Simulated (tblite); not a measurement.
# Geometry relaxation, with input and output: CH8N2Si (part 1 of 2)

System: CH8N2Si, SMILES C[SiH](N)N.
Method: GFN2-xTB geometry optimisation, gas phase (tblite 0.8.0).

It belongs to a series of runs on one base structure; here: H on Si replaced by CH3.

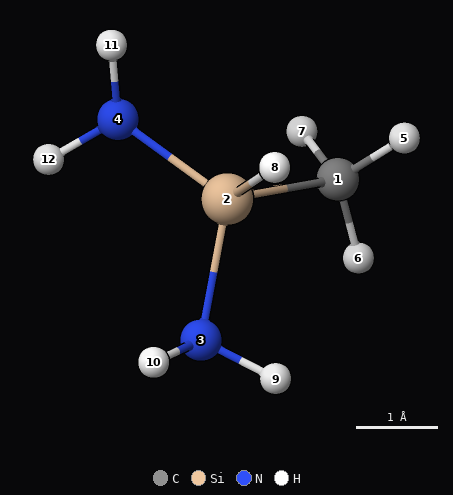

*The starting structure (ball-and-stick view, seen at a tilt; atoms are numbered from 1 in the order of the input).*

Bond lengths as drawn: C–H 1.10 to 1.12 Å, C–Si 1.89 Å, H–N 1.02 to 1.06 Å, H–Si 1.49 Å and N–Si 1.76 to 1.78 Å.

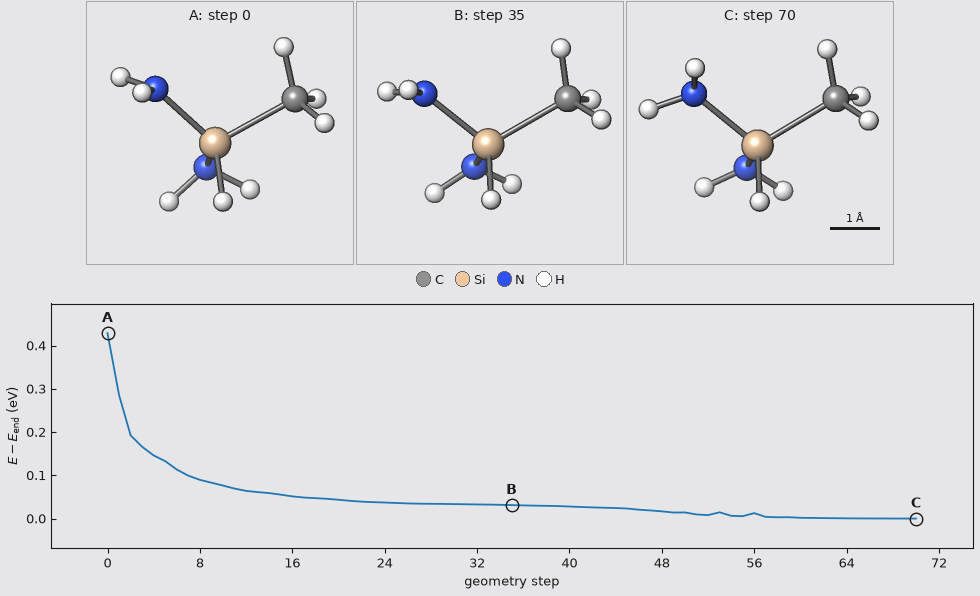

*Frames of the relaxation (ball-and-stick view, seen at a tilt) above the curves, on which the letters mark them (steps are counted from 0).*

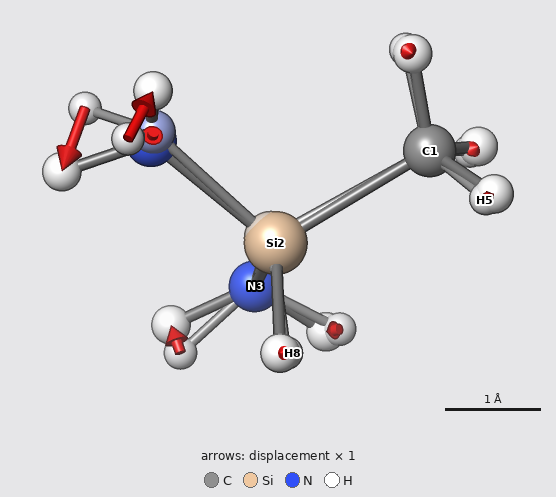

*Start (faint) and end (solid) with the displacements as red arrows, at true length (ball-and-stick view, seen at a tilt). The two geometries are laid on each other by the best rigid fit.*

The energy falls by 0.429 eV in 70 geometry steps. The largest force component goes from 1.5 to 0.006 eV/Å. The largest move after the best rigid fit is that of H12, 0.76 Å. Largest moves by element: H 0.76 Å, N 0.24 Å, Si 0.07 Å, C 0.07 Å. Distances before and after: Si2–N3 1.785 → 1.726 Å, N3–H10 1.057 → 1.007 Å, N3–H9 1.046 → 1.006 Å, C1–H7 1.123 → 1.084 Å. Among the angles that change: Si2–N3–H9 106.6° → 118.2°, N3–Si2–N4 114.4° → 104.2°, H11–N4–H12 117.7° → 109.6°. (Atoms are counted from 1 in the order of the input.)

The input and output of the run follow.

### Input file
```
{"job": {"kind": "relax", "xc": "GFN2-xTB", "basis": "xTB"}, "charge": 0, "multiplicity": 1}
C      1.538900    -0.378000    -0.084500
Si    -0.240500     0.102300     0.339200
N     -1.257600    -1.175500    -0.380500
N     -0.512100     1.705700    -0.326100
H      2.092300    -0.439500     0.862200
H      1.515200    -1.309200    -0.661500
H      1.929200     0.411600    -0.780700
H     -0.340500     0.026600     1.821400
H     -0.845600    -2.089300    -0.081500
H     -2.247700    -1.128500    -0.014800
H     -0.391800     2.491900     0.316800
H     -1.238600     1.781100    -1.036200
```

The first line tells a small driver script what to run in tblite; the rest is the geometry in Å.

Launch command:
```bash
OMP_NUM_THREADS=1 python <driver script> task.json out
```

### What the program printed
```
step      E/eV     max force
  0    -375.42471    1.616
  1    -375.56794    0.930
  2    -375.66089    0.640
  3    -375.68742    0.540
  4    -375.70742    0.382
  5    -375.72061    0.441
  6    -375.74001    0.383
  7    -375.75420    0.351
  8    -375.76385    0.224
  9    -375.77045    0.260
 10    -375.77703    0.310
 11    -375.78403    0.319
 12    -375.78933    0.208
 13    -375.79218    0.141
 14    -375.79445    0.175
 15    -375.79805    0.249
 16    -375.80200    0.241
 17    -375.80470    0.164
 18    -375.80617    0.116
 19    -375.80764    0.158
 20    -375.80984    0.229
 21    -375.81235    0.207
 22    -375.81422    0.144
 23    -375.81536    0.079
 24    -375.81625    0.139
 25    -375.81732    0.175
 26    -375.81836    0.134
 27    -375.81894    0.054
 28    -375.81922    0.049
 29    -375.81949    0.051
 30    -375.81987    0.073
 31    -375.82029    0.068
 32    -375.82067    0.068
 33    -375.82104    0.068
 34    -375.82153    0.080
 35    -375.82220    0.097
 36    -375.82291    0.078
 37    -375.82345    0.079
 38    -375.82391    0.075
 39    -375.82444    0.083
 40    -375.82548    0.114
 41    -375.82658    0.104
 42    -375.82754    0.090
 43    -375.82824    0.087
 44    -375.82900    0.105
 45    -375.83012    0.124
 46    -375.83284    0.314
 47    -375.83454    0.256
 48    -375.83663    0.230
 49    -375.83942    0.105
 50    -375.83921    0.464
 51    -375.84380    0.099
 52    -375.84539    0.062
 53    -375.83885    0.628
 54    -375.84697    0.057
 55    -375.84788    0.058
 56    -375.84075    0.683
 57    -375.84955    0.043
 58    -375.85036    0.038
 59    -375.85020    0.291
 60    -375.85156    0.038
 61    -375.85190    0.042
 62    -375.85229    0.110
 63    -375.85256    0.060
 64    -375.85283    0.035
 65    -375.85300    0.045
 66    -375.85309    0.026
 67    -375.85314    0.024
 68    -375.85327    0.029
 69    -375.85331    0.011
 70    -375.85332    0.008
```

### Trajectory as extended XYZ (Å, eV, eV/Å), 39 of the 71 frames kept, from step=0 to step=70
```
12
Properties=species:S:1:pos:R:3:forces:R:3 step=0 energy=-375.42471
C     1.5389   -0.3780   -0.0845   -0.2000   0.6320  -0.7370
Si   -0.2405    0.1023    0.3392   -0.4310   0.0070  -0.2650
N    -1.2576   -1.1755   -0.3805   -0.3950   0.0250   1.4610
N    -0.5121    1.7057   -0.3261   -0.0550  -0.8080   0.3720
H     2.0923   -0.4395    0.8622    0.2030  -0.1380  -0.8900
H     1.5152   -1.3092   -0.6615    0.4530   0.1930   0.5030
H     1.9292    0.4116   -0.7807    0.0710  -0.8210   0.9510
H    -0.3405    0.0266    1.8214   -0.1660   0.2610  -0.1090
H    -0.8456   -2.0893   -0.0815   -0.7740   0.9650  -0.5150
H    -2.2477   -1.1285   -0.0148    1.4410  -0.2590  -0.6830
H    -0.3918    2.4919    0.3168   -0.4500  -0.4380  -0.7210
H    -1.2386    1.7811   -1.0362    0.3030   0.3800   0.6340
12
Properties=species:S:1:pos:R:3:forces:R:3 step=2 energy=-375.66089
C     1.5256   -0.3623   -0.1021   -0.3400  -0.2610   0.2140
Si   -0.2551    0.0970    0.3336    0.2040  -0.0670   0.4140
N    -1.2568   -1.1619   -0.3313    0.4180   0.4840  -0.0260
N    -0.5164    1.6745   -0.3136   -0.1010  -0.2230   0.0280
H     2.0998   -0.4445    0.8214    0.1570  -0.0510  -0.4300
H     1.5349   -1.3024   -0.6417    0.2650  -0.0870   0.1210
H     1.9381    0.3874   -0.7497    0.3800   0.2070  -0.0490
H    -0.3479    0.0391    1.8160   -0.1190   0.2630  -0.0460
H    -0.8739   -2.0608   -0.1000   -0.0470  -0.3080  -0.1390
H    -2.2093   -1.1387   -0.0360   -0.5540  -0.0330  -0.0030
H    -0.4100    2.4751    0.2888   -0.1510  -0.0900  -0.1520
H    -1.2279    1.7969   -1.0115   -0.1120   0.1680   0.0680
12
Properties=species:S:1:pos:R:3:forces:R:3 step=4 energy=-375.70742
C     1.5110   -0.3660   -0.1025    0.2760  -0.0230  -0.1160
Si   -0.2487    0.0954    0.3538    0.0810   0.0420   0.2320
N    -1.2472   -1.1432   -0.3156   -0.1750  -0.1460  -0.0190
N    -0.5236    1.6561   -0.3095   -0.1180   0.0690  -0.0450
H     2.1116   -0.4491    0.7916    0.2280  -0.0640   0.0400
H     1.5533   -1.3066   -0.6310    0.0920  -0.1750  -0.0500
H     1.9570    0.3870   -0.7402    0.0840   0.0280   0.0000
H    -0.3561    0.0567    1.8150   -0.0860   0.2440   0.2810
H    -0.8854   -2.0636   -0.1145   -0.0210  -0.0600  -0.1870
H    -2.2173   -1.1424   -0.0458   -0.1490   0.0890  -0.1050
H    -0.4222    2.4662    0.2742   -0.0100   0.0220   0.0550
H    -1.2311    1.8088   -1.0014   -0.2010  -0.0280  -0.0860
12
Properties=species:S:1:pos:R:3:forces:R:3 step=6 energy=-375.74001
C     1.5200   -0.3726   -0.1093    0.3230   0.0190  -0.0310
Si   -0.2383    0.0953    0.3840   -0.1200  -0.0660  -0.3080
N    -1.2512   -1.1358   -0.3035   -0.1590  -0.1420   0.1390
N    -0.5397    1.6455   -0.3097   -0.1000   0.0660   0.0340
H     2.1396   -0.4581    0.7704    0.1960  -0.0600   0.2030
H     1.5756   -1.3227   -0.6265   -0.0190  -0.0040  -0.0990
H     1.9793    0.3896   -0.7340   -0.0920  -0.1000  -0.0380
H    -0.3697    0.0912    1.8380   -0.0260   0.1940   0.3290
H    -0.8968   -2.0712   -0.1412   -0.0890   0.1420  -0.1660
H    -2.2355   -1.1381   -0.0620    0.1740   0.1100  -0.1140
H    -0.4329    2.4610    0.2668    0.0320   0.0230   0.0690
H    -1.2492    1.8152   -0.9991   -0.1200  -0.1830  -0.0180
12
Properties=species:S:1:pos:R:3:forces:R:3 step=7 energy=-375.75420
C     1.5314   -0.3767   -0.1121    0.1820   0.0060   0.0820
Si   -0.2348    0.0937    0.3936   -0.1060  -0.0670  -0.3280
N    -1.2554   -1.1343   -0.2959   -0.0580  -0.0290   0.1370
N    -0.5503    1.6422   -0.3093   -0.0890   0.0030   0.0660
H     2.1584   -0.4640    0.7644    0.1380  -0.0490   0.1880
H     1.5865   -1.3313   -0.6268   -0.0410   0.1010  -0.0890
H     1.9893    0.3900   -0.7329   -0.1230  -0.1340  -0.0610
H    -0.3772    0.1134    1.8571    0.0220   0.1560   0.1230
H    -0.9039   -2.0735   -0.1583   -0.0960   0.1270  -0.1290
H    -2.2436   -1.1332   -0.0721    0.1990   0.0990  -0.0800
H    -0.4374    2.4592    0.2651    0.0280   0.0070   0.0430
H    -1.2618    1.8141   -0.9989   -0.0550  -0.2210   0.0490
12
Properties=species:S:1:pos:R:3:forces:R:3 step=9 energy=-375.77045
C     1.5497   -0.3823   -0.1083   -0.0760  -0.0190   0.1640
Si   -0.2328    0.0900    0.3934    0.0830   0.0200   0.0180
N    -1.2600   -1.1322   -0.2844    0.1040   0.1040  -0.0070
N    -0.5659    1.6385   -0.3054   -0.0450  -0.0690   0.0770
H     2.1848   -0.4726    0.7669    0.0250  -0.0240   0.0590
H     1.5962   -1.3350   -0.6316   -0.0260   0.1390  -0.0240
H     1.9945    0.3847   -0.7360   -0.0750  -0.0970  -0.0420
H    -0.3833    0.1452    1.8785    0.0800   0.0880  -0.2310
H    -0.9151   -2.0732   -0.1826   -0.0450  -0.0250  -0.0740
H    -2.2473   -1.1225   -0.0854    0.0030   0.0850  -0.0070
H    -0.4410    2.4573    0.2653   -0.0070  -0.0240  -0.0170
H    -1.2787    1.8014   -0.9964   -0.0220  -0.1770   0.0850
12
Properties=species:S:1:pos:R:3:forces:R:3 step=11 energy=-375.78403
C     1.5614   -0.3871   -0.0935   -0.1010  -0.0080   0.0400
Si   -0.2250    0.0885    0.3936    0.1610   0.0320   0.2730
N    -1.2576   -1.1245   -0.2741    0.0690   0.0420  -0.1290
N    -0.5828    1.6301   -0.2950    0.0020  -0.0530   0.0170
H     2.2096   -0.4821    0.7748   -0.0680   0.0030  -0.0520
H     1.6018   -1.3270   -0.6376   -0.0310   0.0040   0.0610
H     1.9915    0.3709   -0.7409   -0.0020   0.0170   0.0460
H    -0.3814    0.1800    1.8789    0.1040   0.0210  -0.2480
H    -0.9292   -2.0725   -0.2105    0.0100  -0.0620  -0.0380
H    -2.2470   -1.1054   -0.0985   -0.0630   0.0990   0.0230
H    -0.4446    2.4537    0.2640   -0.0340   0.0000  -0.0410
H    -1.2956    1.7748   -0.9872   -0.0470  -0.0930   0.0490
12
Properties=species:S:1:pos:R:3:forces:R:3 step=13 energy=-375.79218
C     1.5640   -0.3898   -0.0832    0.0070  -0.0040  -0.0710
Si   -0.2140    0.0879    0.4042    0.0020  -0.0380   0.0300
N    -1.2527   -1.1172   -0.2724    0.0060   0.0070  -0.0990
N    -0.5929    1.6208   -0.2866    0.0180  -0.0210  -0.0200
H     2.2212   -0.4880    0.7768   -0.0640   0.0100  -0.0330
H     1.6031   -1.3215   -0.6371   -0.0520  -0.1080   0.0750
H     1.9888    0.3623   -0.7399    0.0250   0.0950   0.0750
H    -0.3738    0.2031    1.8670    0.0880  -0.0080   0.0550
H    -0.9389   -2.0727   -0.2308    0.0150   0.0120  -0.0180
H    -2.2459   -1.0887   -0.1062    0.0420   0.0980   0.0170
H    -0.4492    2.4510    0.2598   -0.0380   0.0240  -0.0410
H    -1.3085    1.7520   -0.9776   -0.0500  -0.0660   0.0310
12
Properties=species:S:1:pos:R:3:forces:R:3 step=15 energy=-375.79805
C     1.5643   -0.3917   -0.0831    0.0350  -0.0080  -0.0450
Si   -0.2069    0.0848    0.4133   -0.0970  -0.0230  -0.2200
N    -1.2484   -1.1119   -0.2813   -0.0070   0.0240  -0.0170
N    -0.5963    1.6136   -0.2834   -0.0010   0.0020  -0.0320
H     2.2210   -0.4902    0.7747   -0.0110  -0.0020   0.0370
H     1.5989   -1.3277   -0.6298   -0.0280  -0.0640   0.0210
H     1.9897    0.3662   -0.7327    0.0150   0.0400   0.0260
H    -0.3609    0.2143    1.8639    0.0600  -0.0280   0.2400
H    -0.9428   -2.0719   -0.2432   -0.0200   0.0770  -0.0090
H    -2.2419   -1.0705   -0.1085    0.1110   0.0540  -0.0050
H    -0.4555    2.4512    0.2532   -0.0330  -0.0030  -0.0430
H    -1.3199    1.7333   -0.9691   -0.0240  -0.0680   0.0450
12
Properties=species:S:1:pos:R:3:forces:R:3 step=17 energy=-375.80470
C     1.5679   -0.3958   -0.0836    0.0020  -0.0050   0.0310
Si   -0.2006    0.0804    0.4162   -0.0460   0.0520  -0.0860
N    -1.2425   -1.1030   -0.2962    0.0040   0.0550   0.0260
N    -0.6024    1.6043   -0.2809   -0.0120   0.0170  -0.0610
H     2.2216   -0.4941    0.7759    0.0100  -0.0130   0.0540
H     1.5918   -1.3393   -0.6197    0.0390   0.0380  -0.0360
H     1.9914    0.3727   -0.7225    0.0160  -0.0710  -0.0290
H    -0.3383    0.2298    1.8729    0.0430  -0.0850   0.1340
H    -0.9498   -2.0671   -0.2627   -0.0380   0.0700   0.0050
H    -2.2318   -1.0402   -0.1125    0.0470  -0.0150  -0.0240
H    -0.4663    2.4513    0.2418   -0.0280  -0.0180  -0.0350
H    -1.3398    1.7003   -0.9548   -0.0360  -0.0250   0.0210
12
Properties=species:S:1:pos:R:3:forces:R:3 step=18 energy=-375.80617
C     1.5692   -0.3970   -0.0825   -0.0110  -0.0020   0.0420
Si   -0.1999    0.0806    0.4151    0.0100   0.0600   0.0390
N    -1.2411   -1.0999   -0.2990    0.0110   0.0530   0.0100
N    -0.6043    1.6026   -0.2816    0.0020   0.0160  -0.0610
H     2.2224   -0.4955    0.7780   -0.0010  -0.0120   0.0340
H     1.5911   -1.3408   -0.6186    0.0490   0.0480  -0.0330
H     1.9919    0.3723   -0.7212    0.0250  -0.0800  -0.0290
H    -0.3321    0.2321    1.8778    0.0410  -0.0990   0.0440
H    -0.9524   -2.0644   -0.2675   -0.0240   0.0440   0.0080
H    -2.2286   -1.0333   -0.1141   -0.0130  -0.0190  -0.0210
H    -0.4693    2.4509    0.2386   -0.0280  -0.0070  -0.0310
H    -1.3456    1.6916   -0.9510   -0.0620  -0.0030  -0.0030
12
Properties=species:S:1:pos:R:3:forces:R:3 step=20 energy=-375.80984
C     1.5714   -0.3994   -0.0776   -0.0050   0.0060   0.0250
Si   -0.1974    0.0851    0.4163    0.0940   0.0230   0.2080
N    -1.2376   -1.0891   -0.3042   -0.0050   0.0330  -0.0070
N    -0.6080    1.6003   -0.2879    0.0200   0.0040  -0.0540
H     2.2238   -0.4992    0.7846   -0.0190  -0.0080  -0.0090
H     1.5930   -1.3407   -0.6183    0.0330   0.0280   0.0010
H     1.9951    0.3656   -0.7202    0.0420  -0.0450  -0.0080
H    -0.3158    0.2287    1.8912    0.0250  -0.0980  -0.1160
H    -0.9593   -2.0555   -0.2769    0.0270  -0.0020   0.0130
H    -2.2231   -1.0198   -0.1191   -0.1020   0.0030  -0.0140
H    -0.4779    2.4502    0.2295   -0.0280   0.0310  -0.0250
H    -1.3629    1.6731   -0.9434   -0.0830   0.0250  -0.0140
12
Properties=species:S:1:pos:R:3:forces:R:3 step=22 energy=-375.81422
C     1.5726   -0.4015   -0.0713    0.0380   0.0100  -0.0100
Si   -0.1910    0.0924    0.4267    0.0480  -0.0240   0.0690
N    -1.2335   -1.0715   -0.3109   -0.0430  -0.0090   0.0400
N    -0.6102    1.5973   -0.3015    0.0150  -0.0070   0.0010
H     2.2221   -0.5040    0.7922    0.0100  -0.0080  -0.0060
H     1.5974   -1.3397   -0.6164   -0.0170  -0.0170   0.0320
H     2.0032    0.3547   -0.7182    0.0450   0.0250   0.0090
H    -0.2917    0.2130    1.9046   -0.0120  -0.0550  -0.1320
H    -0.9661   -2.0415   -0.2860    0.0630   0.0070   0.0140
H    -2.2199   -1.0027   -0.1261   -0.0900   0.0340  -0.0170
H    -0.4921    2.4510    0.2138   -0.0190   0.0320  -0.0340
H    -1.3895    1.6518   -0.9327   -0.0370   0.0110   0.0340
12
Properties=species:S:1:pos:R:3:forces:R:3 step=24 energy=-375.81625
C     1.5738   -0.4010   -0.0706    0.0420   0.0050  -0.0120
Si   -0.1877    0.0938    0.4315   -0.0220  -0.0120  -0.1370
N    -1.2349   -1.0662   -0.3097   -0.0400  -0.0210   0.0610
N    -0.6089    1.5963   -0.3065   -0.0060   0.0060   0.0230
H     2.2206   -0.5053    0.7936    0.0370  -0.0080   0.0190
H     1.5979   -1.3400   -0.6137   -0.0250  -0.0230   0.0210
H     2.0089    0.3528   -0.7169    0.0340   0.0320   0.0060
H    -0.2855    0.2013    1.9015   -0.0260  -0.0230   0.0000
H    -0.9639   -2.0360   -0.2855    0.0270   0.0340   0.0110
H    -2.2235   -0.9977   -0.1288   -0.0150   0.0220  -0.0190
H    -0.4975    2.4530    0.2065    0.0040   0.0110  -0.0260
H    -1.3981    1.6483   -0.9274   -0.0080  -0.0230   0.0540
12
Properties=species:S:1:pos:R:3:forces:R:3 step=26 energy=-375.81836
C     1.5800   -0.4008   -0.0696    0.0080   0.0010  -0.0020
Si   -0.1835    0.0943    0.4291   -0.0250   0.0230  -0.1300
N    -1.2397   -1.0610   -0.3036    0.0000  -0.0170   0.0140
N    -0.6100    1.5951   -0.3101   -0.0240   0.0280   0.0050
H     2.2246   -0.5085    0.7967    0.0210   0.0010   0.0020
H     1.5973   -1.3423   -0.6092    0.0000   0.0000   0.0050
H     2.0187    0.3525   -0.7151    0.0240  -0.0020   0.0120
H    -0.2806    0.1900    1.8975   -0.0260  -0.0020   0.0470
H    -0.9603   -2.0282   -0.2871   -0.0400   0.0180   0.0120
H    -2.2305   -0.9882   -0.1346    0.0360  -0.0140  -0.0060
H    -0.5036    2.4564    0.1963    0.0340  -0.0010   0.0000
H    -1.4112    1.6400   -0.9164   -0.0070  -0.0360   0.0410
12
Properties=species:S:1:pos:R:3:forces:R:3 step=28 energy=-375.81922
C     1.5845   -0.4014   -0.0678   -0.0070   0.0030  -0.0020
Si   -0.1807    0.0959    0.4250    0.0070   0.0200   0.0100
N    -1.2411   -1.0570   -0.3010    0.0200  -0.0070  -0.0290
N    -0.6136    1.5947   -0.3119   -0.0040   0.0190  -0.0060
H     2.2292   -0.5111    0.7989   -0.0050   0.0080  -0.0130
H     1.5979   -1.3434   -0.6069    0.0110   0.0030   0.0020
H     2.0252    0.3508   -0.7134    0.0260  -0.0080   0.0110
H    -0.2771    0.1873    1.8985   -0.0210   0.0000  -0.0200
H    -0.9626   -2.0235   -0.2909   -0.0410  -0.0210   0.0160
H    -2.2319   -0.9808   -0.1392    0.0120  -0.0170   0.0070
H    -0.5062    2.4580    0.1902    0.0350   0.0100   0.0060
H    -1.4222    1.6299   -0.9076   -0.0340  -0.0100   0.0180
12
Properties=species:S:1:pos:R:3:forces:R:3 step=29 energy=-375.81949
C     1.5855   -0.4015   -0.0673   -0.0050   0.0040  -0.0030
Si   -0.1799    0.0971    0.4236    0.0130   0.0040   0.0490
N    -1.2408   -1.0560   -0.3013    0.0160   0.0040  -0.0350
N    -0.6149    1.5952   -0.3125    0.0020   0.0080  -0.0100
H     2.2304   -0.5116    0.7993   -0.0110   0.0070  -0.0090
H     1.5983   -1.3436   -0.6061    0.0110   0.0010   0.0000
H     2.0276    0.3499   -0.7126    0.0260  -0.0040   0.0050
H    -0.2765    0.1868    1.8987   -0.0190   0.0000  -0.0400
H    -0.9648   -2.0227   -0.2917   -0.0250  -0.0370   0.0170
H    -2.2314   -0.9791   -0.1403    0.0010  -0.0090   0.0090
H    -0.5059    2.4586    0.1887    0.0290   0.0140   0.0020
H    -1.4263    1.6262   -0.9045   -0.0380   0.0070   0.0170
```

Timing: the GFN2-xTB geometry optimisation behind this (12 atoms in its input) needed 0.45 s of wall time on one thread of Arm Neoverse N1, with a peak memory of 0.18 GiB. The host was shared with other jobs, which can slow a run.
